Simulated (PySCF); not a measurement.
Single-point calculation of PO2 (charge +1)

The run: single-point calculation of PO2, charge +1. Method and program: RKS-based CAM-B3LYP, P def2-TZVP, O def2-TZVP; non-relativistic Hamiltonian; density fitting (PySCF 2.14.0).

The geometry comes from this level: PBE0.

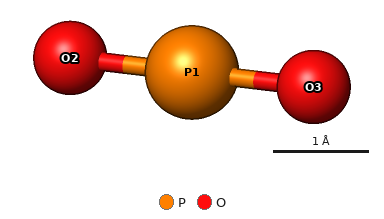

**Figure 1.** The input geometry (ball-and-stick view, seen at a tilt; atoms are numbered from 1 in the order of the input).

**The input**
```python
from pyscf import gto, scf, dft
mol = gto.M(atom='''
P     -0.000000     0.000000     0.000000
O      0.000000     0.000000     1.429944
O     -0.000000     0.000000    -1.429944''',
    basis={'P': 'def2-TZVP', 'O': 'def2-TZVP'},
    charge=1, spin=0)
mf = dft.RKS(mol, xc='CAMB3LYP')
mf.grids.atom_grid = (75, 302)
aux = {'P': 'def2-universal-JKFIT', 'O': 'def2-universal-JKFIT'}
mf = mf.density_fit(auxbasis=aux)
mf.conv_tol = 1e-09
mf.diis_space = 10
mf.max_cycle = 60
mf.verbose = 4
mf.kernel()
```

The script is an equivalent of the set-up of the self-consistent field. The run itself was carried out by a driver, which started from the orbitals of the step before it where there was one and computed the further properties.

Hardware: 2 threads of Arm Neoverse V2, 24 GiB of memory available, shared host.

Command:
```bash
OMP_NUM_THREADS=2 python axn.py task.json out
```

**What the program printed**
```
init E= -491.43254657102
  HOMO = -0.766855531171984  LUMO = -0.420239759165817  gap/eV = 9.43190
cycle= 1 E= -491.433725503609  delta_E= -0.00118  |g|= 0.0559  |ddm|= 0.143
  HOMO = -0.759969394346987  LUMO = -0.421757016713592  gap/eV = 9.20323
cycle= 2 E= -491.432619631504  delta_E= 0.00111  |g|= 0.0975  |ddm|= 0.0749
  HOMO = -0.76687750990302  LUMO = -0.422658200375643  gap/eV = 9.36668
cycle= 3 E= -491.434240124123  delta_E= -0.00162  |g|= 0.00246  |ddm|= 0.049
  HOMO = -0.766861838065212  LUMO = -0.422746237884283  gap/eV = 9.36386
cycle= 4 E= -491.434241303711  delta_E= -1.18e-06  |g|= 0.000415  |ddm|= 0.00186
  HOMO = -0.766852608075786  LUMO = -0.422749577403785  gap/eV = 9.36352
cycle= 5 E= -491.434241355515  delta_E= -5.18e-08  |g|= 7.26e-05  |ddm|= 0.000536
  HOMO = -0.76685593724891  LUMO = -0.422749480260705  gap/eV = 9.36361
cycle= 6 E= -491.434241358634  delta_E= -3.12e-09  |g|= 1.32e-05  |ddm|= 0.00016
  HOMO = -0.766853312316235  LUMO = -0.422748389811154  gap/eV = 9.36357
```

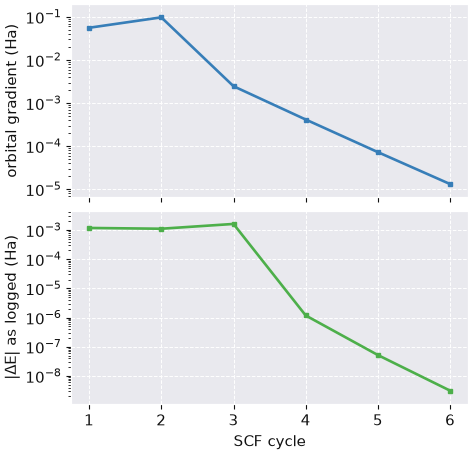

**Figure 2.** Convergence of the self-consistent field: orbital gradient and size of the energy change against the SCF cycle. The residual falls almost steadily, with no more than small rises.

```
Extra cycle  E= -491.434241358756  delta_E= -1.22e-10  |g|= 1.24e-05  |ddm|= 2.38e-05
converged SCF energy = -491.434241358756
```

**Results in brief**

- outcome: converged
- total energy: −491.434241 hartree
- HOMO: −20.87 eV
- LUMO: −11.50 eV
- wall time: 3.4 s (CPU time 6.2 s)
- peak memory: 0.87 GiB
